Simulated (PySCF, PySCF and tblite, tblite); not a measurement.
# C₆H₁₁NO: a path driven as rotation about a bond, and NMR exchange

Aim: the barrier and rate of rotation about a bond in C₆H₁₁NO (`CN/C(C)=C\C(C)=O`), and what it does to NMR lines.

Computed with tblite 0.8.0 (tight binding) and PySCF 2.14.0 (DFT, with response routines of our own); each step states its level. Atoms count from 0 throughout.

## Step 1: The starting structure

19 atoms, charge 0, multiplicity 1; geometry from: force field or distance geometry start.

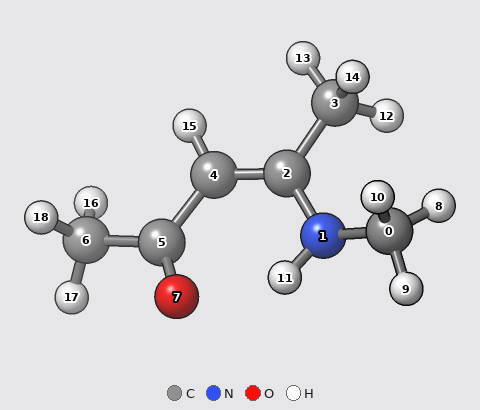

The starting geometry (carbon grey, nitrogen blue, oxygen red, hydrogen white), atoms numbered.

## Step 2: GFN2-xTB relaxation, start minimum

Job settings and geometry (Å):

```
{"job": {"xc": "GFN2-xTB", "basis": "xTB", "kind": "relax"}, "charge": 0, "multiplicity": 1}
C     -2.446100     1.222300     0.074600
N     -1.155800     0.771400    -0.358300
C     -0.498100    -0.389500     0.077900
C     -1.366100    -1.491100     0.622000
C      0.823600    -0.571600    -0.000400
C      1.772600     0.451800    -0.538600
C      3.192400    -0.000600    -0.784000
O      1.447900     1.624400    -0.728600
H     -3.221500     0.475900    -0.136200
H     -2.720500     2.138800    -0.460400
H     -2.459100     1.446300     1.145200
H     -0.493600     1.521500    -0.566300
H     -2.124200    -1.800200    -0.093900
H     -0.775600    -2.389700     0.881600
H     -1.878400    -1.161900     1.544500
H      1.272100    -1.501100     0.326100
H      3.232000    -1.078200    -0.957200
H      3.581100     0.492300    -1.670400
H      3.807500     0.248400     0.092900
```

Started as:

```console
$ OMP_NUM_THREADS=1 python ens_run.py task.json out
```

The driver reads the study from task.json and runs its stages one after another.

The log of the run:

```text
step      E/eV     max force
  0    -691.76494    2.551
  1    -691.86810    1.421
  2    -691.89931    0.473
  3    -691.91707    0.511
  4    -691.93521    0.581
  5    -691.94676    0.289
  6    -691.95548    0.318
  7    -691.96505    0.334
  8    -691.97096    0.271
  9    -691.97627    0.188
 10    -691.98214    0.210
 11    -691.98825    0.229
 12    -691.99304    0.185
 13    -691.99633    0.134
 14    -691.99904    0.149
 15    -692.00196    0.158
 16    -692.00485    0.151
 17    -692.00725    0.132
 18    -692.00928    0.125
 19    -692.01141    0.128
 20    -692.01381    0.140
 21    -692.01620    0.117
 22    -692.01794    0.082
 23    -692.01888    0.065
 24    -692.01938    0.056
 25    -692.01974    0.042
 26    -692.02000    0.034
 27    -692.02021    0.035
 28    -692.02040    0.037
 29    -692.02058    0.040
 30    -692.02075    0.036
 31    -692.02089    0.026
 32    -692.02102    0.027
 33    -692.02114    0.030
 34    -692.02127    0.024
 35    -692.02138    0.027
 36    -692.02151    0.029
 37    -692.02168    0.036
 38    -692.02191    0.045
 39    -692.02218    0.051
 40    -692.02241    0.048
 41    -692.02261    0.044
 42    -692.02286    0.043
 43    -692.02321    0.059
 44    -692.02362    0.062
 45    -692.02401    0.040
 46    -692.02434    0.038
 47    -692.02464    0.041
 48    -692.02500    0.050
 49    -692.02543    0.048
 50    -692.02585    0.038
 51    -692.02623    0.043
 52    -692.02660    0.044
 53    -692.02695    0.041
 54    -692.02726    0.034
 55    -692.02756    0.039
 56    -692.02788    0.042
 57    -692.02803    0.071
 58    -692.02847    0.040
 59    -692.02876    0.044
 60    -692.02934    0.049
 61    -692.02981    0.060
 62    -692.03061    0.061
 63    -692.03132    0.054
 64    -692.03175    0.051
 65    -692.03193    0.030
 66    -692.03210    0.039
 67    -692.03228    0.033
 68    -692.03247    0.032
 69    -692.03257    0.030
 70    -692.03269    0.030
 71    -692.03277    0.026
 72    -692.03285    0.023
 73    -692.03296    0.023
 74    -692.03309    0.022
 75    -692.03321    0.025
 76    -692.03334    0.028
 77    -692.03351    0.032
 78    -692.03374    0.042
 79    -692.03399    0.035
 80    -692.03417    0.026
 81    -692.03424    0.021
 82    -692.03436    0.022
 83    -692.03446    0.026
 84    -692.03454    0.020
 85    -692.03460    0.022
 86    -692.03467    0.020
 87    -692.03476    0.022
 88    -692.03487    0.026
 89    -692.03497    0.026
 90    -692.03509    0.029
 91    -692.03524    0.027
 92    -692.03542    0.028
 93    -692.03558    0.031
 94    -692.03571    0.024
 95    -692.03584    0.023
 96    -692.03597    0.022
 97    -692.03606    0.021
 98    -692.03612    0.016
 99    -692.03618    0.015
100    -692.03624    0.022
101    -692.03631    0.033
102    -692.03637    0.023
103    -692.03641    0.018
104    -692.03644    0.012
105    -692.03647    0.012
106    -692.03649    0.015
107    -692.03652    0.020
108    -692.03656    0.018
109    -692.03659    0.012
110    -692.03661    0.011
111    -692.03662    0.008
112    -692.03663    0.008
113    -692.03664    0.008
114    -692.03665    0.010
115    -692.03666    0.007
116    -692.03667    0.008
117    -692.03668    0.007
118    -692.03669    0.009
119    -692.03669    0.008
120    -692.03670    0.003
121    -692.03670    0.004
122    -692.03670    0.004
123    -692.03670    0.005
124    -692.03671    0.004
125    -692.03671    0.005
126    -692.03671    0.007
127    -692.03672    0.008
128    -692.03673    0.009
129    -692.03675    0.009
130    -692.03676    0.007
131    -692.03677    0.009
132    -692.03679    0.008
133    -692.03680    0.008
134    -692.03681    0.007
135    -692.03681    0.007
136    -692.03682    0.009
137    -692.03683    0.005
138    -692.03683    0.003
139    -692.03683    0.003
```

The energy fell by 0.272 eV, and the atoms moved 0.29 Å (root mean square).

## Step 3: Relaxed scan, rotation

Job settings and geometry (Å):

```
{"job": {"xc": "GFN2-xTB", "basis": "xTB", "coordinate": [["t", [3, 2, 1, 0], 0.25], ["t", [3, 2, 1, 11], 0.25], ["t", [4, 2, 1, 0], 0.25], ["t", [4, 2, 1, 11], 0.25]], "kind": "drive"}, "charge": 0, "multiplicity": 1}
C     -2.433482     1.157101     0.009143
N     -1.053240     0.810356    -0.169713
C     -0.488510    -0.352712     0.170914
C     -1.354835    -1.404094     0.791417
C      0.850555    -0.565924    -0.047855
C      1.708367     0.411570    -0.634900
C      3.156870     0.000759    -0.797441
O      1.331089     1.531004    -0.999431
H     -3.092283     0.472527    -0.534388
H     -2.593418     2.163079    -0.370528
H     -2.718589     1.135653     1.065876
H     -0.392407     1.474668    -0.585898
H     -2.162616    -1.676517     0.113181
H     -0.774002    -2.292191     1.019556
H     -1.802551    -1.030457     1.711540
H      1.281939    -1.511980     0.234100
H      3.221285    -0.882751    -1.429277
H      3.722490     0.811164    -1.249309
H      3.583535    -0.242006     0.173630
```

The log of the run:

```text
point  coordinate     E/eV
  0     14.100     -691.98363
  1     28.400     -691.84249
  2     43.400     -691.65254
  3     58.700     -691.50492
  4     74.000     -691.35750
  5     89.600     -691.25922
  6    105.500     -691.25796
  7    121.200     -691.36030
  8    136.200     -691.49318
  9    150.800     -691.60339
 10    165.300     -691.65846
 11    179.700     -691.65538
```

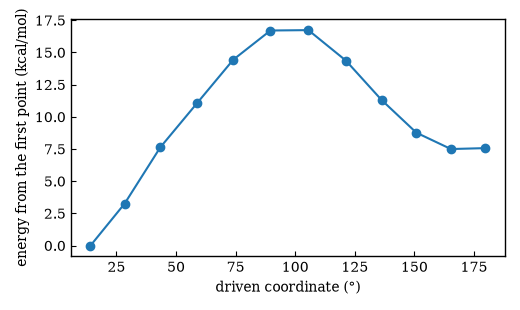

Energy along the scan.

## Step 4: Nudged elastic band, leg 1

The job, as its differences from that of step 3:

```diff
@@ -1,2 +1,2 @@
-{"job": {"xc": "GFN2-xTB", "basis": "xTB", "coordinate": [["t", [3, 2, 1, 0], 0.25], ["t", [3, 2, 1, 11], 0.25], ["t", [4, 2, 1, 0], 0.25], ["t", [4, 2, 1, 11], 0.25]], "kind": "drive"}, "charge": 0, "multiplicity": 1}
+{"job": {"xc": "GFN2-xTB", "basis": "xTB", "kind": "neb"}, "charge": 0, "multiplicity": 1}
 C     -2.433482     1.157101     0.009143
```

The log of the run:

```text
image   E - E0 / eV
  0       0.0000
  1       0.0645
  2       0.2663
  3       0.5748
  4       0.7940
  5       0.4596
  6       0.3598
```

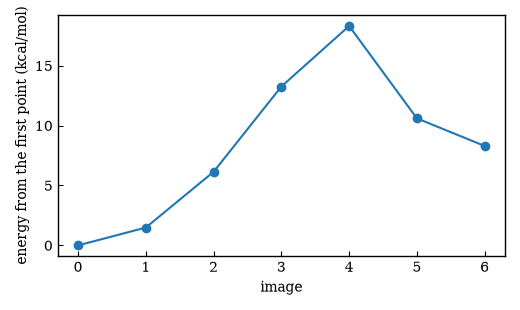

Energy along the band.

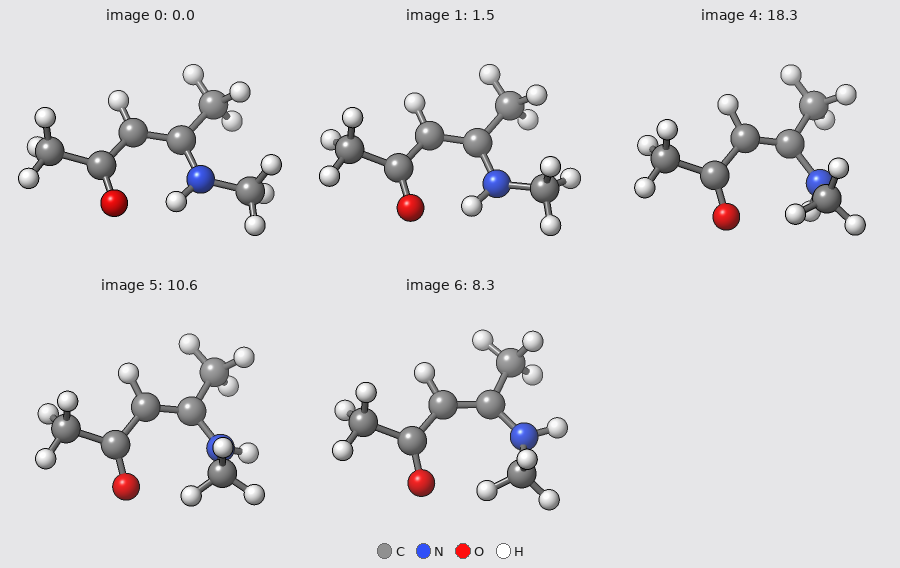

Images along the band, with energies in kcal/mol.

## Step 5: Saddle search, leg 1

Job settings and geometry (Å):

```
{"job": {"xc": "GFN2-xTB", "basis": "xTB", "kind": "saddle"}, "charge": 0, "multiplicity": 1}
C     -1.581574     1.616285     0.282779
N     -1.668747     0.326523    -0.384694
C     -0.750790    -0.667803     0.025807
C     -1.444977    -1.931266     0.432903
C      0.589496    -0.555737     0.102908
C      1.408156     0.506600    -0.475883
C      2.895536     0.310243    -0.280066
O      0.967353     1.439395    -1.119847
H     -1.638869     1.447918     1.358000
H     -2.447114     2.201926    -0.024820
H     -0.675559     2.186449     0.056923
H     -1.649632     0.450671    -1.391282
H     -2.021774    -2.309204    -0.409542
H     -0.745965    -2.693102     0.764352
H     -2.151605    -1.711024     1.231275
H      1.143590    -1.381380     0.528367
H      3.204626    -0.620482    -0.752523
H      3.441454     1.137414    -0.725881
H      3.126394     0.246574     0.781223
```

The log of the run:

```text
step      E/eV     max force
  0    -691.24283   0.0202
  1    -691.24542   0.1023
  2    -691.24401   0.0255
  3    -691.24518   0.0136
  4    -691.24603   0.0549
  5    -691.24571   0.0110
  6    -691.24616   0.0094
  7    -691.24625   0.0303
  8    -691.24626   0.0075
  9    -691.24628   0.0067
 10    -691.24628   0.0000
lowest wavenumbers (cm-1): -228.4 68.0 112.0 121.3 142.9 178.3
```

Point group C1; 1 imaginary mode, 228i cm⁻¹, carried by H11, N1, C0, H8. Steps downhill from it reached both ends.

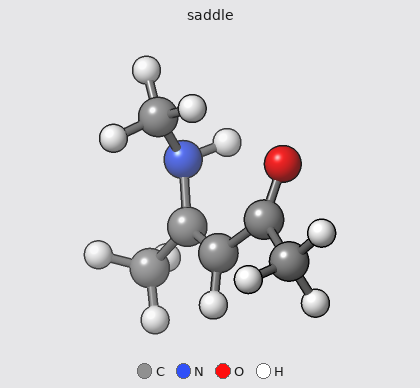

The saddle point.

## Step 6: Saddle search, other pyramid

Job settings and geometry (Å):

```
{"job": {"xc": "GFN2-xTB", "basis": "xTB", "kind": "saddle"}, "charge": 0, "multiplicity": 1}
C     -2.586376    -0.041231    -1.472959
N     -1.660737     0.324202    -0.409281
C     -0.755645    -0.685989     0.001398
C     -1.466860    -1.927198     0.442180
C      0.585577    -0.589524     0.056801
C      1.398178     0.479772    -0.520441
C      2.879113     0.344458    -0.246549
O      0.953844     1.379154    -1.207760
H     -2.020376    -0.506922    -2.279021
H     -3.034532     0.878988    -1.846858
H     -3.387352    -0.718729    -1.162026
H     -2.182546     0.681617     0.385132
H     -2.128445    -2.260081    -0.355361
H     -0.776416    -2.723980     0.701931
H     -2.094478    -1.695042     1.301380
H      1.141332    -1.413797     0.482500
H      3.247264    -0.583919    -0.679148
H      3.416571     1.182481    -0.682167
H      3.054406     0.313018     0.826933
```

The log of the run:

```text
step      E/eV     max force
  0    -690.97155   0.6995
  1    -691.05500   0.3572
  2    -691.08594   0.3733
  3    -691.08729   0.2018
  4    -691.08083   0.6413
  5    -691.09009   0.0808
  6    -691.09193   0.0695
  7    -691.09292   0.1728
  8    -691.09270   0.0407
  9    -691.09341   0.0522
 10    -691.09395   0.0575
 11    -691.09444   0.0267
 12    -691.09474   0.0988
 13    -691.09464   0.0112
 14    -691.09485   0.0278
 15    -691.09503   0.0307
 16    -691.09518   0.0188
 17    -691.09528   0.0524
 18    -691.09524   0.0073
 19    -691.09530   0.0169
 20    -691.09534   0.0198
 21    -691.09535   0.0037
 22    -691.09535   0.0014
lowest wavenumbers (cm-1): -200.1 24.9 97.0 124.2 135.6 155.8
```

Point group C1; 1 imaginary mode, 200i cm⁻¹, carried by C0, H11, N1, H8. Steps downhill from it reached both ends.

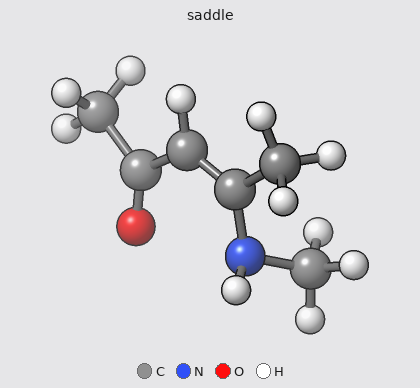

The saddle point.

## Step 7: Shieldings, start: BP86/pcSseg-1 in acetone

Job settings and geometry (Å):

```
{"job": {"kind": "nmr", "xc": "BP86", "basis": "pcSseg-1", "solvent": "acetone", "pop": false}, "charge": 0, "multiplicity": 1}
C     -2.433482     1.157101     0.009143
N     -1.053240     0.810356    -0.169713
C     -0.488510    -0.352712     0.170914
C     -1.354835    -1.404094     0.791417
C      0.850555    -0.565924    -0.047855
C      1.708367     0.411570    -0.634900
C      3.156870     0.000759    -0.797441
O      1.331089     1.531004    -0.999431
H     -3.092283     0.472527    -0.534388
H     -2.593418     2.163079    -0.370528
H     -2.718589     1.135653     1.065876
H     -0.392407     1.474668    -0.585898
H     -2.162616    -1.676517     0.113181
H     -0.774002    -2.292191     1.019556
H     -1.802551    -1.030457     1.711540
H      1.281939    -1.511980     0.234100
H      3.221285    -0.882751    -1.429277
H      3.722490     0.811164    -1.249309
H      3.583535    -0.242006     0.173630
```

The log of the run:

```text
coarse grid: 15488 points
cycle   1  E = -364.9443905253  dE =  8.962e-01  |g| = 9.553e-01  |ddm| = 3.923e+00
cycle   2  E = -364.1478589058  dE =  7.965e-01  |g| = 2.082e+00  |ddm| = 3.292e+00
cycle   3  E = -365.0705547419  dE = -9.227e-01  |g| = 5.251e-01  |ddm| = 2.902e+00
cycle   4  E = -365.1333280874  dE = -6.277e-02  |g| = 1.036e-01  |ddm| = 5.168e-01
cycle   5  E = -365.1335364248  dE = -2.083e-04  |g| = 9.570e-02  |ddm| = 1.482e-01
cycle   6  E = -365.1357313848  dE = -2.195e-03  |g| = 2.262e-02  |ddm| = 9.949e-02
cycle   7  E = -365.1358362007  dE = -1.048e-04  |g| = 8.706e-03  |ddm| = 2.508e-02
cycle   8  E = -365.1358532992  dE = -1.710e-05  |g| = 1.235e-03  |ddm| = 8.465e-03
cycle   9  E = -365.1358535884  dE = -2.892e-07  |g| = 5.496e-04  |ddm| = 1.558e-03
final grid: 148544 points
cycle  10  E = -365.2137336034  dE = -6.956e-05  |g| = 1.115e-02  |ddm| = 5.023e-02
cycle  11  E = -365.2135933640  dE =  1.402e-04  |g| = 2.815e-02  |ddm| = 3.207e-02
cycle  12  E = -365.2137564293  dE = -1.631e-04  |g| = 3.744e-03  |ddm| = 2.636e-02
cycle  13  E = -365.2137596717  dE = -3.242e-06  |g| = 4.352e-04  |ddm| = 3.186e-03
cycle  14  E = -365.2137596993  dE = -2.755e-08  |g| = 2.133e-04  |ddm| = 5.403e-04
cycle  15  E = -365.2137597337  dE = -3.439e-08  |g| = 7.442e-05  |ddm| = 2.413e-04
cycle  16  E = -365.2137597103  dE =  2.334e-08  |g| = 2.238e-05  |ddm| = 7.645e-05
cycle  17  E = -365.2137597104  dE = -1.219e-10  |g| = 5.484e-06  |ddm| = 2.477e-05
converged SCF energy = -365.2137597104

GIAO shielding tensors (ppm)
atom      isotropic    diamagn.    paramagn.     s11        s22        s33       span
  0 C      151.923     244.495     -92.572    129.258    146.217    180.294     51.037
  1 N      135.973     331.619    -195.646     17.303    185.923    204.693    187.390
  2 C       18.229     257.158    -238.929    -59.313    -15.000    129.001    188.314
  3 C      161.666     250.667     -89.002    150.032    153.525    181.441     31.409
  4 C       85.867     261.386    -175.520     -7.758    127.651    137.707    145.465
  5 C      -11.519     248.617    -260.136    -85.482    -44.790     95.715    181.198
  6 C      150.113     251.860    -101.748    121.182    140.920    188.235     67.053
  7 O     -124.769     410.103    -534.872   -487.027   -210.715    323.436    810.463
  8 H       28.562      28.634      -0.071     24.308     26.845     34.535     10.227
  9 H       28.681      28.000       0.680     24.411     27.257     34.373      9.962
 10 H       28.564      28.801      -0.236     24.307     26.795     34.592     10.285
 11 H       20.353      37.412     -17.059      8.033     19.985     33.040     25.007
 12 H       29.473      29.736      -0.263     25.511     28.224     34.683      9.172
 13 H       30.009      30.933      -0.924     25.696     29.362     34.969      9.273
 14 H       29.479      29.950      -0.471     25.516     28.247     34.674      9.158
 15 H       26.382      37.098     -10.716     23.637     23.833     31.676      8.040
 16 H       29.140      29.338      -0.198     25.753     28.930     32.736      6.983
 17 H       30.351      28.539       1.812     27.362     28.875     34.815      7.453
 18 H       29.138      29.524      -0.386     25.746     28.938     32.730      6.984
```

Run time: 19 s. Hardware: 1 thread of Arm Neoverse V2, shared host; peak memory 0.78 GiB.

In short: HOMO -5.04 eV, LUMO -1.58 eV; dipole 4.81 D.

## Step 8: Shieldings, saddle of leg 1: BP86/pcSseg-1 in acetone

Job settings and geometry (Å):

```
{"job": {"kind": "nmr", "xc": "BP86", "basis": "pcSseg-1", "solvent": "acetone", "pop": false}, "charge": 0, "multiplicity": 1}
C     -1.551222     1.600527     0.284087
N     -1.660737     0.324202    -0.409281
C     -0.755645    -0.685989     0.001398
C     -1.466860    -1.927198     0.442180
C      0.585577    -0.589524     0.056801
C      1.398178     0.479772    -0.520441
C      2.879113     0.344458    -0.246549
O      0.953844     1.379154    -1.207760
H     -1.529834     1.410623     1.356672
H     -2.444951     2.178011     0.049117
H     -0.671706     2.190364     0.008792
H     -1.595991     0.476923    -1.411082
H     -2.128445    -2.260081    -0.355361
H     -0.776416    -2.723980     0.701931
H     -2.094478    -1.695042     1.301380
H      1.141332    -1.413797     0.482500
H      3.247264    -0.583919    -0.679148
H      3.416571     1.182481    -0.682167
H      3.054406     0.313018     0.826933
```

The log of the run:

```text
coarse grid: 15488 points
cycle   1  E = -364.9002613660  dE =  8.453e-01  |g| = 9.722e-01  |ddm| = 3.905e+00
cycle   2  E = -364.0950732918  dE =  8.052e-01  |g| = 2.117e+00  |ddm| = 3.648e+00
cycle   3  E = -365.0427709831  dE = -9.477e-01  |g| = 4.860e-01  |ddm| = 3.190e+00
cycle   4  E = -365.0964988714  dE = -5.373e-02  |g| = 8.205e-02  |ddm| = 5.031e-01
cycle   5  E = -365.0974516888  dE = -9.528e-04  |g| = 4.896e-02  |ddm| = 9.936e-02
cycle   6  E = -365.0979257530  dE = -4.741e-04  |g| = 2.190e-02  |ddm| = 6.374e-02
cycle   7  E = -365.0980457445  dE = -1.200e-04  |g| = 6.356e-03  |ddm| = 2.164e-02
cycle   8  E = -365.0980547661  dE = -9.022e-06  |g| = 1.193e-03  |ddm| = 6.429e-03
final grid: 148544 points
cycle   9  E = -365.1759939231  dE = -6.350e-05  |g| = 1.085e-02  |ddm| = 4.787e-02
cycle  10  E = -365.1758654199  dE =  1.285e-04  |g| = 2.691e-02  |ddm| = 3.299e-02
cycle  11  E = -365.1760164278  dE = -1.510e-04  |g| = 3.660e-03  |ddm| = 2.625e-02
cycle  12  E = -365.1760193012  dE = -2.873e-06  |g| = 3.649e-04  |ddm| = 2.935e-03
cycle  13  E = -365.1760193210  dE = -1.984e-08  |g| = 2.657e-04  |ddm| = 6.050e-04
cycle  14  E = -365.1760193383  dE = -1.723e-08  |g| = 6.807e-05  |ddm| = 2.662e-04
cycle  15  E = -365.1760193393  dE = -1.049e-09  |g| = 1.599e-05  |ddm| = 7.511e-05
cycle  16  E = -365.1760193394  dE = -6.264e-11  |g| = 2.946e-06  |ddm| = 1.724e-05
converged SCF energy = -365.1760193394

GIAO shielding tensors (ppm)
atom      isotropic    diamagn.    paramagn.     s11        s22        s33       span
  0 C      147.168     247.814    -100.647    119.628    134.002    187.873     68.246
  1 N      200.148     324.884    -124.736    142.431    198.668    259.346    116.915
  2 C       -0.566     254.692    -255.258    -97.883    -20.303    116.489    214.373
  3 C      148.618     248.128     -99.509    126.012    137.325    182.518     56.507
  4 C       53.704     262.293    -208.589    -51.276     85.737    126.651    177.927
  5 C      -18.214     248.053    -266.267    -92.526    -57.084     94.969    187.495
  6 C      145.920     253.192    -107.272    123.037    128.585    186.140     63.103
  7 O     -270.647     407.637    -678.285   -833.019   -318.131    339.209   1172.228
  8 H       29.873      31.348      -1.475     26.180     27.831     35.606      9.426
  9 H       28.977      28.892       0.085     24.326     27.205     35.400     11.074
 10 H       28.156      32.502      -4.346     23.638     29.076     31.754      8.116
 11 H       29.830      34.831      -5.001     23.498     27.115     38.877     15.379
 12 H       29.563      28.898       0.665     26.621     28.165     33.904      7.284
 13 H       29.706      30.495      -0.789     25.487     28.873     34.758      9.271
 14 H       29.317      29.251       0.067     26.232     27.969     33.751      7.519
 15 H       24.849      36.480     -11.632     20.734     22.889     30.923     10.189
 16 H       29.015      29.267      -0.252     25.944     28.694     32.407      6.463
 17 H       29.995      28.770       1.225     27.085     28.578     34.322      7.237
 18 H       29.078      30.168      -1.090     26.336     28.913     31.986      5.650
```

Run time: 25 s. Hardware: 1 thread of Arm Neoverse V2, shared host; peak memory 0.8 GiB.

This run: HOMO -5.26 eV, LUMO -2.45 eV; dipole 3.03 D.

The fields below are evaluated on a grid from the run's orbitals.

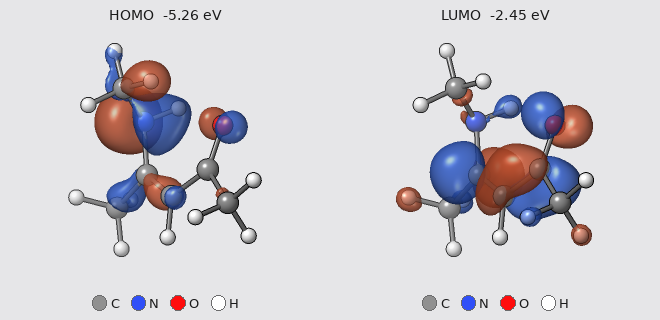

BP86/pcSseg-1 orbitals near the gap, drawn at the value that encloses 70 % of each; the two colours are the two signs.

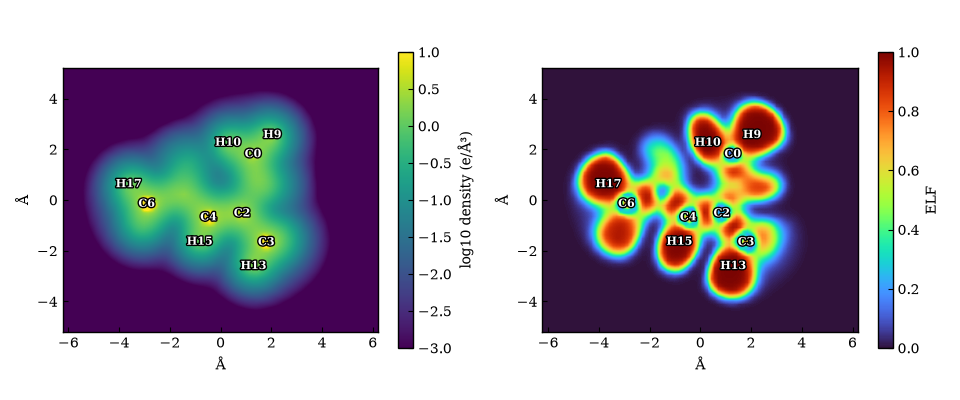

Density (left) and ELF (right) in a plane through or near 10 of the atoms.

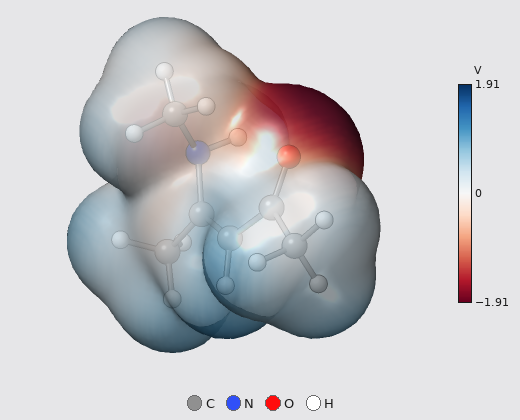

The potential that a unit positive charge feels on the 0.002 e/bohr³ surface, from -1.91 V near O7 to 1.13 V near H15.

[end of part 1 of 2]
